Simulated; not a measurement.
**Geometry relaxation of TaNH$_{3}$Cl$_{2}$F$_{3}$**

The run: geometry relaxation of TaNH$_{3}$Cl$_{2}$F$_{3}$. Method and program: RKS B3LYP-D4/def2-SVP.

The input holds or restrains some coordinates. It belongs to a series of runs on one base structure; here: pulled along the bonds that form and break, towards end B. Figures and captions count atoms from 1; the log counts them from 0 in places.

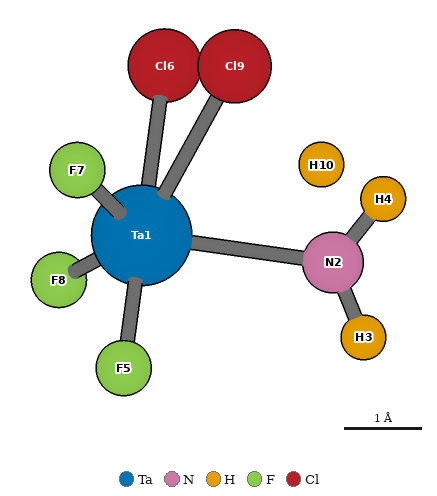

Fig. 1: The structure as given in the input (ball-and-stick view, seen at a tilt; atoms are numbered from 1 in the order of the input). Sticks mark near contacts.

## Input file
```yaml
crystal:
  periodic: [false, false, false]
  atoms:
    - { symbol: Ta, position_ang: [0.0, 0.0, 0.0] }
    - { symbol: "N", position_ang: [2.51, 0.0, 0.0] }
    - { symbol: H, position_ang: [3.04, -0.5118, 0.762] }
    - { symbol: H, position_ang: [3.04, 0.5118, -0.762] }
    - { symbol: F, position_ang: [0.0, 0.0, 1.93] }
    - { symbol: Cl, position_ang: [0.0, 0.0, -2.47] }
    - { symbol: F, position_ang: [-0.965, 1.6714, 0.0] }
    - { symbol: F, position_ang: [-0.965, -1.6714, 0.0] }
    - { symbol: Cl, position_ang: [0.8734, 2.088, -1.597] }
    - { symbol: H, position_ang: [2.1754, 1.1031, -0.8437] }
basis:
  gaussian: { orbitals: def2-SVP }
hamiltonian:
  xc: b3lyp
  dispersion: d4
relax:
  f_tol: 0.15
  max_steps: 25
  restrain:
    - { distance: [0, 8], at: 2.47, k: 30.0 }
    - { distance: [9, 1], at: 1.06, k: 30.0 }
    - { distance: [0, 1], at: 3.36, k: 30.0 }
    - { distance: [9, 8], at: 2.57, k: 30.0 }
```

Machine: 4 threads of Arm Neoverse V1, 24 GiB of memory available, shared host.

Launched with:
```bash
dft run input.yaml --threads 4 --pin off --max-ram 5120MiB --backend cpu --events-out ev --progress --plain --runs-dir out
```

## The program's output
```
The last accepted step is kept in [file] (removed where the run ends without a failure and the disk answers)
Engine: dft, aarch64-unknown-linux-gnu
Functional definition: B3LYP
  parameter a0 = 0.2
  parameter ax = 0.72
  parameter ac = 0.81
  exchange = (1 - a0 - ax)*slater_x + ax*b88_x + a0*exact_x
  correlation = (1 - ac)*vwn_rpa_c + ac*lyp_c
1433 factors; integrals over basis functions are off by at most 4.4e-4 eV
mean field evaluation 1: about -36259.0868 eV, gradient 8.6e1 eV
mean field evaluation 2: about -36026.6081 eV, gradient 2.9e2 eV
mean field evaluation 4: about -36272.9537 eV, gradient 2.5e1 eV
mean field evaluation 8: about -36274.4809 eV, gradient 2.6e-1 eV
mean field evaluation 16: about -36274.5618 eV, gradient 4.6e-3 eV
mean field -36274.56182152 eV, -1333.0655591597 hartree, gradient 5.2e-5 eV, S^2 0.000000; 0 other end points of the search recorded, 0 dependent functions left out
the calculation of the forces begins
reference -36274.56213832 eV, -1333.0655708021 hartree; 42, 42 occupied and 97, 97 virtual orbitals, 1433 factors
relax step   1: F+E_penalty+E_count = -36274.98886150 eV  Δ(F+E_penalty+E_count) = +0.000e0 eV  max|allowed force component| = 5.119e0 eV/Å  E_restraint = 23.16500648 eV  max|allowed force component, restraints' pulls added| = 2.133e1 eV/Å  Δτ_max = 0.0000 Å  (39 SCF iters, accepted)
  distance Ta 0 - Cl 8 = 2.7700 Å
  distance H 9 - N 1 = 1.4285 Å
  distance Ta 0 - N 1 = 2.5100 Å
  distance H 9 - Cl 8 = 1.7980 Å
these checks for a lower state are left out or cut short: starts, cluster_reference, orbital_swaps, neighbouring_geometries, increment
1433 factors; integrals over basis functions are off by at most 6.3e-4 eV
mean field evaluation 32: about -36274.1879 eV, gradient 1.1e-5 eV
mean field -36274.18792391 eV, -1333.0518186761 hartree, gradient 1.1e-5 eV, S^2 0.000000; 0 other end points of the search recorded, 0 dependent functions left out
[... from here on the field's lines of each further geometry are left out, up to the last ...]
relax step   2: F+E_penalty+E_count = -36274.60019951 eV  Δ(F+E_penalty+E_count) = +3.887e-1 eV  max|allowed force component| = 4.883e0 eV/Å  E_restraint = 9.62444295 eV  max|allowed force component, restraints' pulls added| = 1.220e1 eV/Å  Δτ_max = 0.1946 Å  (54 SCF iters, accepted)
relax step   3: F+E_penalty+E_count = -36275.46178340 eV  Δ(F+E_penalty+E_count) = -8.616e-1 eV  max|allowed force component| = 4.882e0 eV/Å  E_restraint = 2.90482088 eV  max|allowed force component, restraints' pulls added| = 7.105e0 eV/Å  Δτ_max = 0.1946 Å  (47 SCF iters, accepted)
relax step   4: F+E_penalty+E_count = -36277.71566394 eV  Δ(F+E_penalty+E_count) = -2.254e0 eV  max|allowed force component| = 3.866e0 eV/Å  E_restraint = 0.50603118 eV  max|allowed force component, restraints' pulls added| = 3.874e0 eV/Å  Δτ_max = 0.1950 Å  (42 SCF iters, accepted)
relax step   5: F+E_penalty+E_count = -36279.52006699 eV  Δ(F+E_penalty+E_count) = -1.804e0 eV  max|allowed force component| = 3.412e0 eV/Å  E_restraint = 0.05960887 eV  max|allowed force component, restraints' pulls added| = 2.114e0 eV/Å  Δτ_max = 0.1948 Å  (40 SCF iters, accepted)
relax step   6: F+E_penalty+E_count = -36280.61590269 eV  Δ(F+E_penalty+E_count) = -1.096e0 eV  max|allowed force component| = 2.866e0 eV/Å  E_restraint = 0.03132183 eV  max|allowed force component, restraints' pulls added| = 1.905e0 eV/Å  Δτ_max = 0.1949 Å  (38 SCF iters, accepted)
relax step   7: F+E_penalty+E_count = -36281.27563768 eV  Δ(F+E_penalty+E_count) = -6.597e-1 eV  max|allowed force component| = 1.872e0 eV/Å  E_restraint = 0.03915533 eV  max|allowed force component, restraints' pulls added| = 1.208e0 eV/Å  Δτ_max = 0.1949 Å  (38 SCF iters, accepted)
relax step   8: F+E_penalty+E_count = -36281.64176510 eV  Δ(F+E_penalty+E_count) = -3.661e-1 eV  max|allowed force component| = 9.875e-1 eV/Å  E_restraint = 0.03097075 eV  max|allowed force component, restraints' pulls added| = 6.392e-1 eV/Å  Δτ_max = 0.1995 Å  (38 SCF iters, accepted)
relax step   9: F+E_penalty+E_count = -36281.81818089 eV  Δ(F+E_penalty+E_count) = -1.764e-1 eV  max|allowed force component| = 8.952e-1 eV/Å  E_restraint = 0.03013615 eV  max|allowed force component, restraints' pulls added| = 4.326e-1 eV/Å  Δτ_max = 0.1998 Å  (38 SCF iters, accepted)
relax step  10: F+E_penalty+E_count = -36281.89478224 eV  Δ(F+E_penalty+E_count) = -7.660e-2 eV  max|allowed force component| = 1.097e0 eV/Å  E_restraint = 0.03091813 eV  max|allowed force component, restraints' pulls added| = 2.730e-1 eV/Å  Δτ_max = 0.2000 Å  (38 SCF iters, accepted)
relax step  11: F+E_penalty+E_count = -36281.87245161 eV  Δ(F+E_penalty+E_count) = +2.233e-2 eV  max|allowed force component| = 1.252e0 eV/Å  E_restraint = 0.03666915 eV  max|allowed force component, restraints' pulls added| = 8.027e-1 eV/Å  Δτ_max = 0.1948 Å  (38 SCF iters, rejected (line search))
relax step  12: F+E_penalty+E_count = -36281.92411096 eV  Δ(F+E_penalty+E_count) = -2.933e-2 eV  max|allowed force component| = 1.178e0 eV/Å  E_restraint = 0.03151060 eV  max|allowed force component, restraints' pulls added| = 1.791e-1 eV/Å  Δτ_max = 0.0972 Å  (31 SCF iters, accepted)
the calculation of the forces begins
reference -36281.54610863 eV, -1333.3222269768 hartree; 42, 42 occupied and 97, 97 virtual orbitals, 1433 factors
relax step  13: F+E_penalty+E_count = -36281.93558740 eV  Δ(F+E_penalty+E_count) = -1.148e-2 eV  max|allowed force component| = 1.192e0 eV/Å  E_restraint = 0.03061131 eV  max|allowed force component, restraints' pulls added| = 9.858e-2 eV/Å  Δτ_max = 0.1000 Å  (33 SCF iters, accepted)
  distance Ta 0 - Cl 8 = 2.4386 Å
  distance H 9 - N 1 = 1.0403 Å
  distance Ta 0 - N 1 = 3.3352 Å
  distance H 9 - Cl 8 = 2.5774 Å
1433 factors; integrals over basis functions are off by at most 1.0e-3 eV
mean field evaluation 128: about -36281.4825 eV, gradient 7.8e-1 eV
```

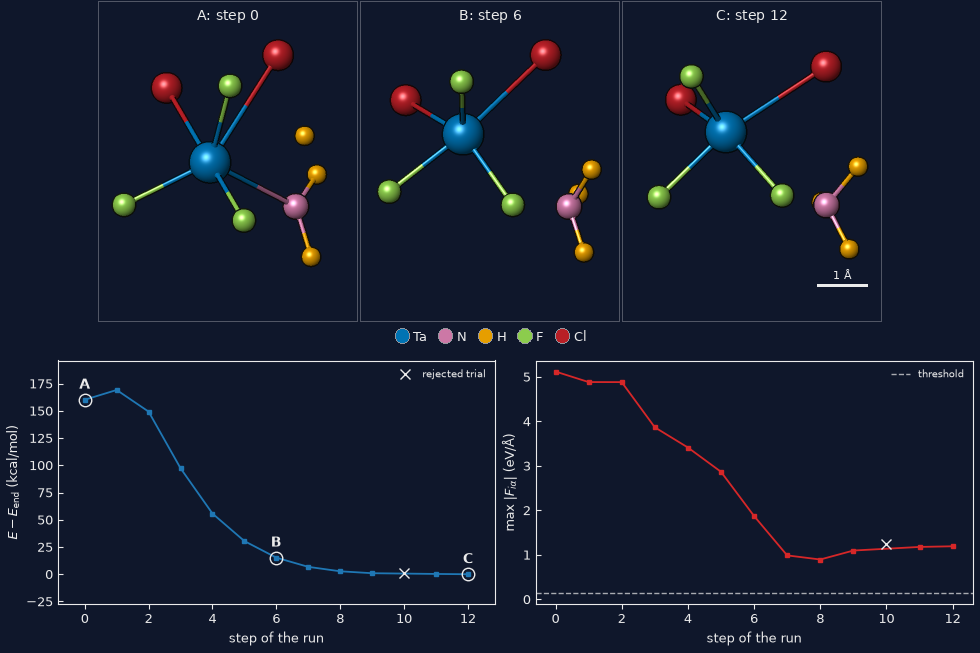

Fig. 2: Frames of the restrained relaxation (ball-and-stick view, seen at a tilt) above the curves, on which the letters mark them (the first geometry is step 0 here and step 1 in the log).

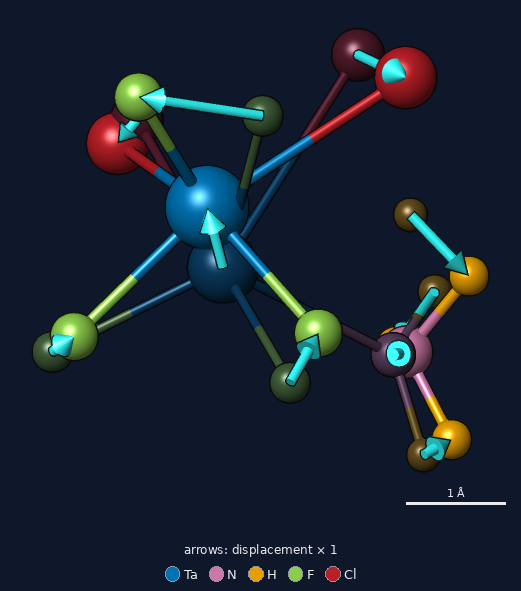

Fig. 3: Start (faint) and end (solid) with the displacements as teal arrows, at true length (ball-and-stick view, seen at a tilt). The two geometries are laid on each other by the best rigid fit. Over 12 geometry steps the energy falls by 160.2 kcal/mol. Largest force component: 5.1 eV/Å at the start, 1.2 eV/Å at the end. The line search rejected the trial step at point 10 (counted from 0) and went back. The atom that moves furthest after the best rigid fit is F7 (1.34 Å). By element the largest moves are F 1.34 Å, Cl 1.03 Å, H 0.96 Å, Ta 0.67 Å, N 0.42 Å. Distances before and after: Ta1–N2 2.510 → 3.335 Å, N2–H10 1.429 → 1.040 Å, Ta1–Cl9 2.770 → 2.439 Å, Ta1–Cl6 2.470 → 2.315 Å. New bonds form: N2–H10 (1.43 → 1.04 Å). Bonds break: Ta1–N2 (2.51 → 3.34 Å). Among the angles that change: F5–Ta1–Cl9 125.2° → 86.8°, F5–Ta1–Cl6 180.0° → 142.5°, Cl6–Ta1–Cl9 54.8° → 91.0°. (Atoms are counted from 1 in the order of the input.)

```
mean field -36281.54577198 eV, -1333.3222146052 hartree, gradient 1.1e-5 eV, S^2 0.000000; 1 other end points of the search recorded, 0 dependent functions left out
the calculation of the forces begins
reference -36281.54610863 eV, -1333.3222269768 hartree; 42, 42 occupied and 97, 97 virtual orbitals, 1433 factors
Total energy: -36281.93592405 eV, -1333.3365524292 hartree
Atom 0 at    -0.465123     0.402569    -0.274841 Å, force     1.192481     0.695263    -0.136926 eV/Å
Atom 1 at     2.843485    -0.016370    -0.237503 Å, force    -0.682794     0.734911    -0.099799 eV/Å
Atom 2 at     3.318621    -0.278268     0.627125 Å, force    -0.015578     0.015984    -0.045125 eV/Å
Atom 3 at     3.401243    -0.351235    -1.026154 Å, force    -0.069534     0.025898     0.098584 eV/Å
Atom 4 at     0.248856     0.469338     1.456920 Å, force    -0.005005     0.007669     0.001204 eV/Å
Atom 5 at    -0.015929    -0.344198    -2.419737 Å, force     0.024382     0.008951     0.004924 eV/Å
Atom 6 at    -2.157203     1.143327    -0.286160 Å, force    -0.012599     0.005545    -0.006058 eV/Å
Atom 7 at    -1.020744    -1.337800     0.169645 Å, force     0.001345    -0.006462    -0.003781 eV/Å
Atom 8 at     0.735954     2.481279    -0.702984 Å, force    -0.635137    -0.679165     0.138159 eV/Å
Atom 9 at     2.819640     1.022458    -0.287010 Å, force     0.202441    -0.808595     0.048817 eV/Å
Dipole moment:     0.506786    -0.084950    -0.024861 e Å
```

## Trajectory as extended XYZ (Å, eV, eV/Å), 13 frames, from step=1 to step=13
```
10
Properties=species:S:1:pos:R:3:forces:R:3 step=1 energy=-36274.98886
Ta    0.0000    0.0000    0.0000    1.3302   1.8962  -1.9531
N     2.5100    0.0000    0.0000   -3.4617  -0.0750  -0.4184
H     3.0400   -0.5118    0.7620   -0.1961   1.5364  -1.1692
H     3.0400    0.5118   -0.7620    1.8605  -2.3947   0.5795
F     0.0000    0.0000    1.9300    0.2820  -0.1314  -1.3299
Cl    0.0000    0.0000   -2.4700   -2.1641  -5.1192  -0.0300
F    -0.9650    1.6714    0.0000   -0.6345  -2.6500   1.3762
F    -0.9650   -1.6714    0.0000    0.9612   1.7463   0.0413
Cl    0.8734    2.0880   -1.5970    4.9348   2.9886   2.4633
H     2.1754    1.1031   -0.8437   -2.9123   2.2028   0.4403
10
Properties=species:S:1:pos:R:3:forces:R:3 step=2 energy=-36274.60020
Ta   -0.1576    0.0791   -0.0730    3.4546  -0.1460  -0.7997
N     2.6419    0.0252   -0.0226   -4.8830   0.6700  -1.4836
H     3.0630   -0.4963    0.7593    0.4227   1.5102  -0.3310
H     3.1083    0.4892   -0.7800    4.5500  -2.5329  -1.4274
F     0.0019   -0.0001    1.8933    0.2943   0.0444  -2.1317
Cl   -0.0333   -0.0695   -2.4738   -1.6284  -4.0462   0.0144
F    -1.0057    1.6739    0.0216   -2.8449  -0.0364   1.5110
F    -0.9596   -1.6524   -0.0010    0.1961   1.2644  -0.1821
Cl    0.7652    2.1473   -1.5799    3.4998   2.1831   1.7105
H     2.2848    0.9947   -0.7247   -3.0612   1.0895   3.1195
10
Properties=species:S:1:pos:R:3:forces:R:3 step=3 energy=-36275.46178
Ta   -0.2605    0.1532   -0.1435    4.0394  -1.7474  -0.0163
N     2.7564    0.0415   -0.0539   -3.8138   0.6424  -1.9759
H     3.0784   -0.4671    0.7646    0.3826   1.3445   0.0172
H     3.2196    0.4382   -0.8311    4.8819  -2.7298  -1.9833
F     0.0095    0.0037    1.8387    0.3009   0.2560  -2.6188
Cl   -0.0600   -0.1404   -2.4754   -1.1806  -3.2497  -0.2370
F    -1.0899    1.6953    0.0562   -4.0097   1.6204   1.7462
F    -0.9620   -1.6254   -0.0091   -0.0398   1.2169  -0.3052
Cl    0.6568    2.1873   -1.5576    2.4482   1.5243   1.3364
H     2.3606    0.9049   -0.5695   -3.0092   1.1225   4.0368
10
Properties=species:S:1:pos:R:3:forces:R:3 step=4 energy=-36277.71566
Ta   -0.3265    0.2288   -0.2118    2.8197  -0.7426   0.4967
N     2.8757    0.0410   -0.0700   -2.4595   1.7057  -3.8664
H     3.1056   -0.4416    0.7669    0.6400   0.4820   0.7575
H     3.3707    0.3435   -0.9099    2.3786  -2.5772   0.0311
F     0.0312    0.0211    1.7304    0.3992   0.4033  -2.3322
Cl   -0.1010   -0.2607   -2.4891   -0.6978  -2.0135  -0.2353
F    -1.2582    1.7279    0.1300   -2.9729   0.4239   1.1650
F    -0.9680   -1.5718   -0.0298   -0.1416   1.1812  -0.3312
Cl    0.5914    2.2125   -1.5087    1.5408   0.4394   1.1567
H     2.3879    0.8903   -0.3886   -1.5065   0.6979   3.1581
10
Properties=species:S:1:pos:R:3:forces:R:3 step=5 energy=-36279.52007
Ta   -0.3510    0.2892   -0.2468    1.5676   0.2408  -0.1444
N     2.9409    0.0466   -0.1216   -3.4120   1.6685  -0.4709
H     3.1446   -0.4299    0.7601    0.4594   0.7358  -0.6124
H     3.4715    0.2225   -0.9414    1.7468  -1.3608  -0.5824
F     0.0813    0.0563    1.6115    0.6857   0.3800  -1.1692
Cl   -0.1402   -0.3711   -2.4953   -0.4097  -1.0062  -0.0567
F    -1.4418    1.7014    0.1895   -1.6971  -0.5421   0.3188
F    -0.9851   -1.4978   -0.0558   -0.3059   0.7721  -0.1381
Cl    0.5870    2.2306   -1.4575    0.8618  -0.0949   1.0899
H     2.4017    0.9433   -0.2233    0.5035  -0.7934   1.7654
10
Properties=species:S:1:pos:R:3:forces:R:3 step=6 energy=-36280.61590
Ta   -0.3830    0.3191   -0.2755    1.3089   0.6597  -0.4447
N     2.9217    0.0379   -0.1575   -2.8663   2.0736  -0.5894
H     3.1655   -0.3794    0.7304    0.6995   0.1033  -0.1498
H     3.5260    0.1279   -0.9671    0.5456  -0.7563   0.3629
F     0.1823    0.1049    1.5210    0.6426   0.3351  -0.6867
Cl   -0.1780   -0.4417   -2.4987   -0.2452  -0.3517   0.0426
F    -1.6178    1.6176    0.1912   -0.9283  -0.7277  -0.1402
F    -1.0370   -1.4399   -0.0612   -0.4135   0.3647   0.1119
Cl    0.6521    2.2498   -1.3766    0.2584  -0.4282   1.0198
H     2.4769    0.9949   -0.0868    0.9985  -1.2725   0.4737
10
Properties=species:S:1:pos:R:3:forces:R:3 step=7 energy=-36281.27564
Ta   -0.4116    0.3323   -0.3018    1.1461   0.8906  -0.3847
N     2.8874    0.0336   -0.1725   -1.8720   1.5312  -0.0517
H     3.2164   -0.3440    0.7137    0.4134   0.0160  -0.2720
H     3.5456    0.0557   -0.9521    0.1438  -0.3350   0.3859
F     0.2997    0.1607    1.4349    0.3844   0.2696  -0.5291
Cl   -0.2140   -0.4653   -2.5058   -0.1326  -0.0779   0.0977
F    -1.7761    1.5110    0.1515   -0.3391  -0.7269  -0.3089
F    -1.1119   -1.3949   -0.0368   -0.3303   0.2206   0.2063
Cl    0.7110    2.2770   -1.2797   -0.1868  -0.6176   0.8873
H     2.5624    1.0251   -0.0322    0.7732  -1.1705  -0.0310
10
Properties=species:S:1:pos:R:3:forces:R:3 step=8 energy=-36281.64177
Ta   -0.4364    0.3439   -0.3234    0.9490   0.9172  -0.1808
N     2.8695    0.0283   -0.1812   -0.8956   0.9875   0.2423
H     3.2670   -0.3380    0.6891    0.0354  -0.0006  -0.2700
H     3.5702    0.0072   -0.9264   -0.0722  -0.0737   0.1839
F     0.4062    0.2275    1.3541    0.0484   0.1596  -0.4403
Cl   -0.2395   -0.4666   -2.5066   -0.0463  -0.0058   0.1003
F    -1.9205    1.3924    0.0815    0.0833  -0.5229  -0.3199
F    -1.1911   -1.3471    0.0143   -0.1222   0.1735   0.1928
Cl    0.7443    2.3093   -1.1756   -0.4883  -0.6770   0.6990
H     2.6391    1.0343   -0.0065    0.5085  -0.9579  -0.2072
10
Properties=species:S:1:pos:R:3:forces:R:3 step=9 energy=-36281.81818
Ta   -0.4469    0.3597   -0.3143    0.8543   0.8952  -0.3571
N     2.8649    0.0173   -0.2061   -0.7164   0.8212   0.1273
H     3.2521   -0.3554    0.6638    0.0134  -0.0006  -0.1327
H     3.5618   -0.0842   -0.9471   -0.0775  -0.0455   0.0932
F     0.4104    0.3252    1.3502    0.0298   0.0475  -0.1186
Cl   -0.2020   -0.4404   -2.4842    0.0161   0.0191   0.0747
F    -2.0312    1.2903   -0.0499    0.1280  -0.2869  -0.1711
F    -1.1602   -1.3359    0.0830   -0.0145   0.0780   0.1555
Cl    0.7387    2.3749   -1.0143   -0.5611  -0.6827   0.4639
H     2.7211    1.0396   -0.0618    0.3277  -0.8453  -0.1352
10
Properties=species:S:1:pos:R:3:forces:R:3 step=10 energy=-36281.89478
Ta   -0.4607    0.3913   -0.3176    1.0965   0.6019   0.0910
N     2.8473   -0.0055   -0.1841   -0.6399   0.7701  -0.2131
H     3.3311   -0.3374    0.6517   -0.0330  -0.0052  -0.0771
H     3.4233   -0.2165   -1.0047   -0.0721   0.0034   0.2070
F     0.3449    0.4234    1.3781   -0.0965   0.0720  -0.1510
Cl   -0.1450   -0.3887   -2.4778    0.0329   0.0353   0.0195
F    -2.1175    1.2032   -0.1673    0.0774  -0.1068  -0.1097
F    -1.0424   -1.3446    0.1339    0.0241   0.1565  -0.0030
Cl    0.7499    2.4347   -0.8712   -0.6292  -0.7057   0.2589
H     2.7779    1.0312   -0.1217    0.2398  -0.8215  -0.0225
10
Properties=species:S:1:pos:R:3:forces:R:3 step=11 energy=-36281.87245 accepted=F
Ta   -0.4671    0.4042   -0.2603    0.5476   0.8139  -0.2270
N     2.8488    0.0118   -0.2833    0.0061   0.6411  -0.0307
H     3.1951   -0.3663    0.6160   -0.0863   0.3307  -0.5516
H     3.4915   -0.3080   -1.0365   -0.5576   0.1694   0.6097
F     0.2204    0.5177    1.4910   -0.0623  -0.0840  -0.2121
Cl   -0.0870   -0.3474   -2.4191    0.0725   0.0439   0.0645
F    -2.1952    1.1107   -0.3175    0.6646  -0.1893   0.0974
F    -0.9842   -1.3554    0.1902    0.1515   0.2488   0.0143
Cl    0.7694    2.4630   -0.7066   -0.7731  -0.7229   0.1510
H     2.9172    1.0608   -0.2546    0.0369  -1.2516   0.0844
10
Properties=species:S:1:pos:R:3:forces:R:3 step=12 energy=-36281.92411
Ta   -0.4677    0.3982   -0.2911    1.1778   0.6807  -0.1390
N     2.8407   -0.0107   -0.2219   -0.6080   0.7161  -0.1207
H     3.3082   -0.3339    0.6266   -0.0267   0.0246  -0.0617
H     3.4212   -0.2658   -1.0262   -0.1070   0.0182   0.1586
F     0.3034    0.4572    1.4160   -0.0469   0.0213  -0.0203
Cl   -0.0583   -0.3742   -2.4364    0.0006   0.0214   0.0223
F    -2.1473    1.1723   -0.2374    0.0513  -0.0592  -0.0428
F    -1.0330   -1.3383    0.1632   -0.0045   0.0522   0.0112
Cl    0.7406    2.4579   -0.7845   -0.6464  -0.6692   0.1945
H     2.8010    1.0283   -0.1889    0.2097  -0.8062  -0.0021
10
Properties=species:S:1:pos:R:3:forces:R:3 step=13 energy=-36281.93559
Ta   -0.4651    0.4026   -0.2748    1.1925   0.6953  -0.1369
N     2.8435   -0.0164   -0.2375   -0.6828   0.7349  -0.0998
H     3.3186   -0.2783    0.6271   -0.0156   0.0160  -0.0451
H     3.4012   -0.3512   -1.0262   -0.0695   0.0259   0.0986
F     0.2489    0.4693    1.4569   -0.0050   0.0077   0.0012
Cl   -0.0159   -0.3442   -2.4197    0.0244   0.0090   0.0049
F    -2.1572    1.1433   -0.2862   -0.0126   0.0055  -0.0061
F    -1.0207   -1.3378    0.1696    0.0013  -0.0065  -0.0038
Cl    0.7360    2.4813   -0.7030   -0.6351  -0.6792   0.1382
H     2.8196    1.0225   -0.2870    0.2024  -0.8086   0.0488
```

## Results in brief

| quantity | value |
| --- | --- |
| outcome | converged under the restraints of the input |
| total energy | −36281.9359 eV |
| mean-field energy | −36281.5461 eV |
| largest force (length of the vector) at the end, held atoms and coordinates included | 1.387 eV/Å |
| wall time | 53 s (CPU time 3.3 min) |
| peak memory | 0.45 GiB |
